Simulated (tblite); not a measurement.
# C₃H₉O₂ (charge +1): relaxed scan

- system: C₃H₉O₂, charge +1
- method: GFN2-xTB relaxed scan under a harmonic restraint, gas phase (tblite 0.8.0)

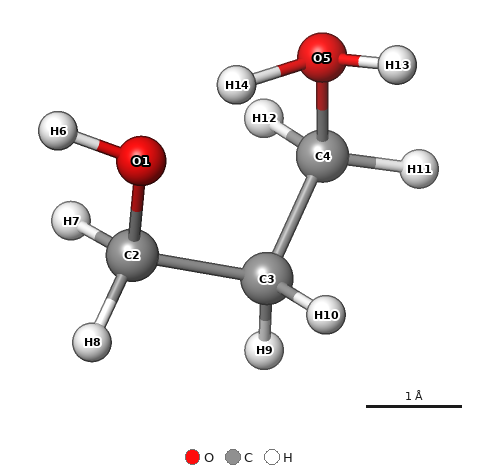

The structure (ball-and-stick view, seen at a tilt; atoms are numbered from 1 in the order of the input). Bond lengths as drawn: C–C 1.52 to 1.53 Å, C–H 1.09 Å, C–O 1.44 to 1.46 Å and H–O 0.97 to 1.12 Å.

**Input**
```
{"job": {"xc": "GFN2-xTB", "basis": "xTB", "coordinate": [["d", [12, 4], 1], ["d", [12, 0], -1]], "kind": "drive"}, "charge": 1, "multiplicity": 1}
O     -0.747878     1.266544    -0.734107
C     -1.265405    -0.000758    -0.276256
C     -0.310231    -0.518116     0.797513
C      1.084216    -0.703611     0.215827
O      1.565318     0.558460    -0.342228
H     -1.213934     1.560701    -1.527467
H     -1.321266    -0.704631    -1.112102
H     -2.266783     0.146822     0.134174
H     -0.675525    -1.470564     1.176760
H     -0.284921     0.187676     1.629957
H      1.795963    -1.061242     0.959337
H      1.072009    -1.402692    -0.623672
H      1.961705     1.112468     0.354655
H      0.606055     1.028470    -0.674559
```

The first line tells a small driver script what to run in tblite; the rest is the geometry in Å.

Run as:
```bash
OMP_NUM_THREADS=1 python <driver script> task.json out
```

**The program's output**
```
point  coordinate     E/eV
  0     -1.799     -508.41098
  1     -1.644     -508.36357
  2     -1.489     -508.29057
  3     -1.330     -508.19869
  4     -1.151     -508.11360
  5     -0.966     -508.10640
  6     -0.788     -508.23315
  7     -0.633     -508.29734
  8     -0.481     -508.33357
  9     -0.332     -508.33183
 10     -0.177     -508.29784
 11     -0.000     -508.33190
```

**Key numbers**

```csv
quantity,value
outcome,converged
hardware,"1 CPU thread, shared host"
wall time,1.4 s
peak memory,0.19 GiB
```

Hardware: one thread of Arm Neoverse V1. The machine was shared with other jobs.
